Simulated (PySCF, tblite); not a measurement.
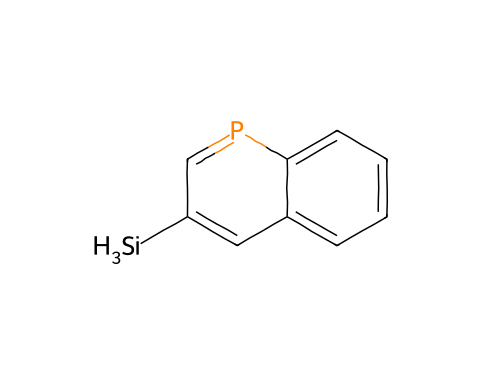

Skeletal drawing of a molecule.

Question: Write the SMILES.

Answer: [SiH3]c1cpc2ccccc2c1

Question: What is the molecular formula?

Answer: C9H9PSi.

Question: An optimisation with GFN2-xTB gave a structure of which point group?

Answer: C1.

The parts below concern this one geometry. Atoms keep their numbers from picture to picture. Computed geometry: GFN2-xTB optimisation. A GFN2-xTB frequency run at this geometry shows a minimum.

### Geometry

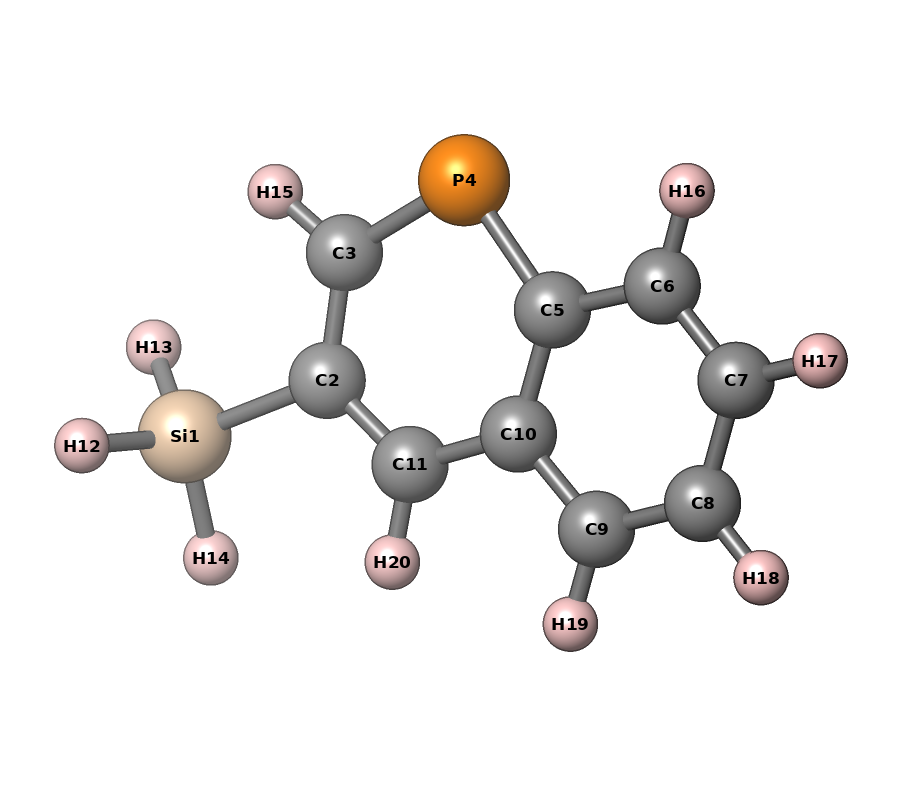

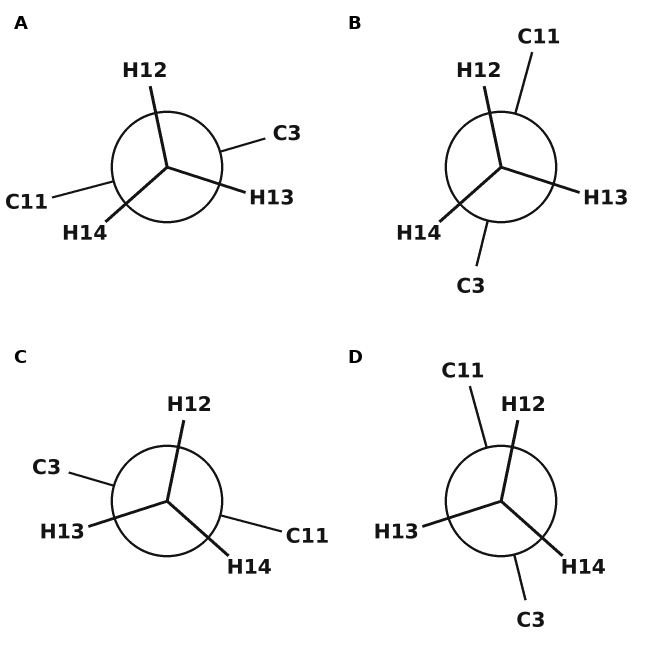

Atoms fade into the background with distance from the viewer. Bonds that would overlap in a projection are set slightly apart. A GFN2-xTB frequency run at this geometry shows a minimum.

Question: Which Newman projection shows the view along Si1–C2, with Si1 in front?

Answer: C. The torsion angle H12–Si1–C2–C3 is −86°, about perpendicular.

### Charges

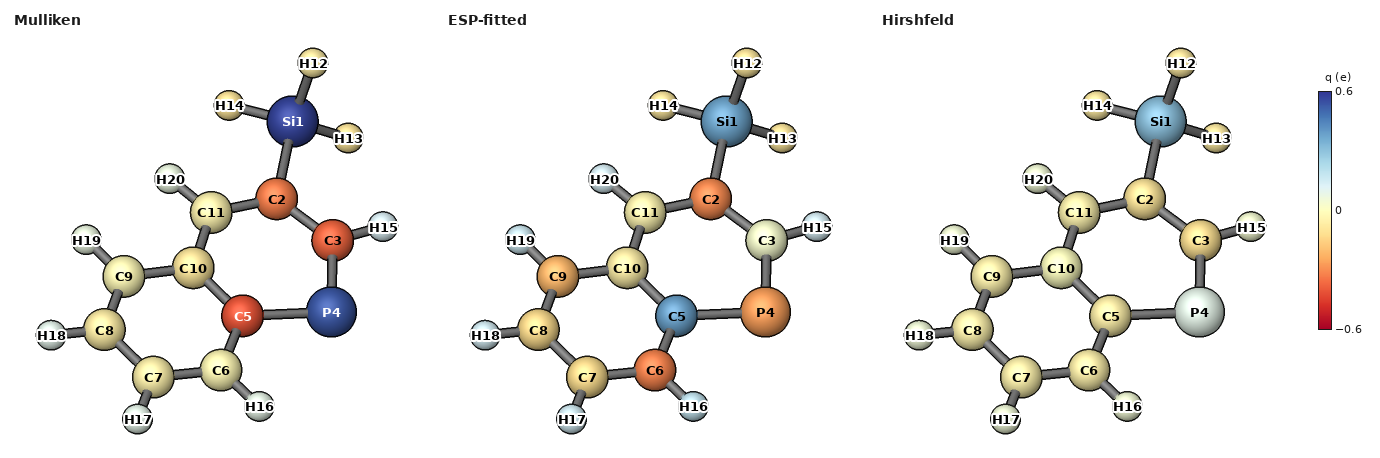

Atomic charges of one calculation by 3 schemes, on one colour scale. A GFN2-xTB frequency run at this geometry shows a minimum. Level of theory: PBE0/pcSseg-1 (PySCF 2.14.0).

Question: On which atom do the schemes disagree most?

Answer: On P4 (from −0.27 to 0.53 e); C5 (from −0.41 to 0.38 e).

List the charges (e), one line for each set of equivalent atoms.

```tsv
atom	Mulliken	ESP-fitted	Hirshfeld
Si1	0.57	0.37	0.31
C2	−0.33	−0.30	−0.09
C3	−0.37	0.03	−0.11
P4	0.53	−0.27	0.09
C5	−0.41	0.38	−0.06
C6	−0.02	−0.32	−0.05
C7	−0.05	−0.12	−0.04
C8	−0.06	−0.13	−0.04
C9	−0.02	−0.21	−0.04
C10	−0.08	−0.06	0.00
C11	−0.04	−0.03	−0.04
H12	−0.07	−0.09	−0.08
H13	−0.09	−0.09	−0.07
H14	−0.10	−0.08	−0.07
H15	0.12	0.14	0.04
H16	0.09	0.18	0.05
H17	0.09	0.15	0.05
H18	0.09	0.14	0.05
H19	0.07	0.15	0.05
H20	0.07	0.13	0.05
```

### Ring current

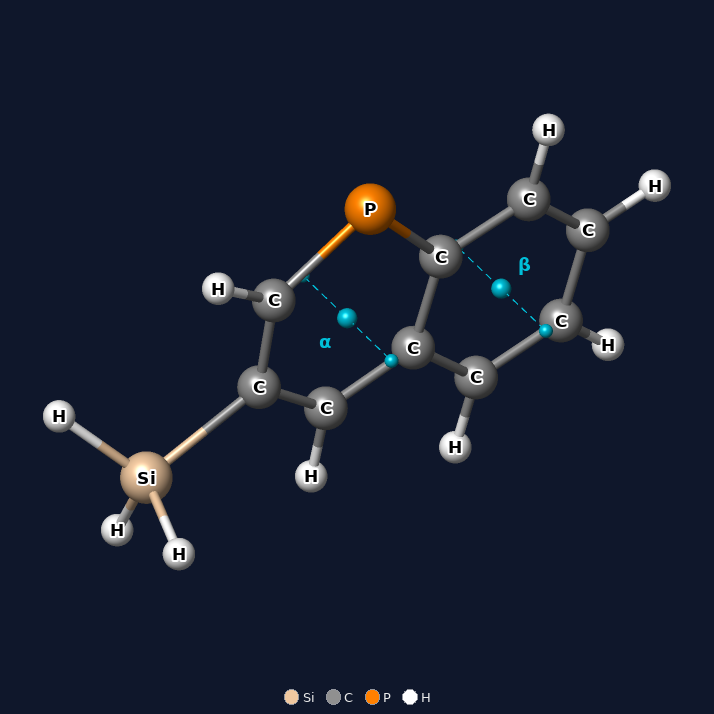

The small points mark where nucleus-independent chemical shifts (NICS) were computed: at the centre of each lettered ring and 1 Å above and below it. A GFN2-xTB frequency run at this geometry shows a minimum. Level of theory: GIAO PBE0/pcSseg-1 NMR shielding, non-relativistic, gas phase (PySCF 2.14.0).

Give NICS(0), NICS(1) and the out-of-plane component NICS(1)zz for each ring (means of the two sides).

```tsv
ring	members	NICS(0)	NICS(1)	NICS(1)zz
α	C5P	−6.7	−10.3	−25.2
β	C6	−8.9	−12.1	−30.0
```

Values in ppm.

Question: What do the values say about the ring currents?

Answer: Ring α: diatropic, as in an aromatic ring. Ring β: diatropic, as in an aromatic ring. NICS is one index among several.

### Dipole moment

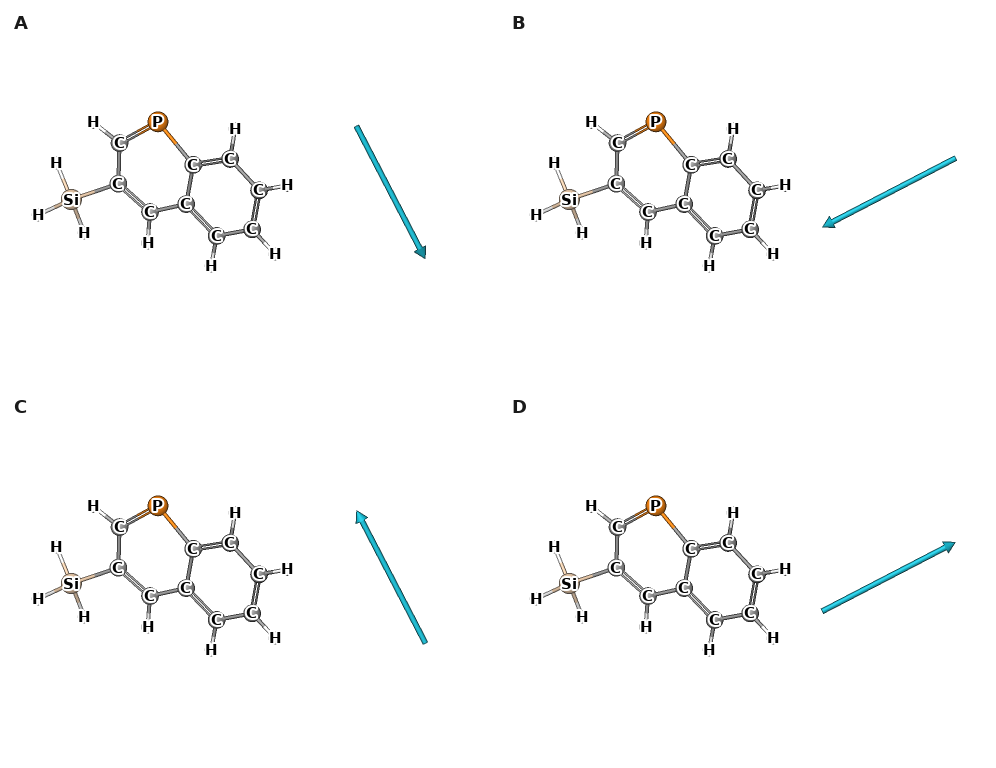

The same molecule four times, each with an arrow. A GFN2-xTB frequency run at this geometry shows a minimum. Properties computed with PBE0/pcSseg-1, gas phase (PySCF 2.14.0).

Question: Which arrow points along the dipole moment, from the negative to the positive end?

Answer: A. The dipole moment is 1.67 D.

Mulliken values depend strongly on the basis set and can even reverse the polarity of a bond. The geometry is semi-empirical. Around P, Si such bond lengths and angles can be off by a tenth of an ångström or more and by several degrees, and values that hang on the shape move with them.

Wall time with 20 atoms in the input: PBE0/pcSseg-1 NMR shielding in PySCF, 55 s, on one thread of Arm Neoverse V2. Time covers all that its run computed. The hosts were shared with other jobs, which can slow a run.
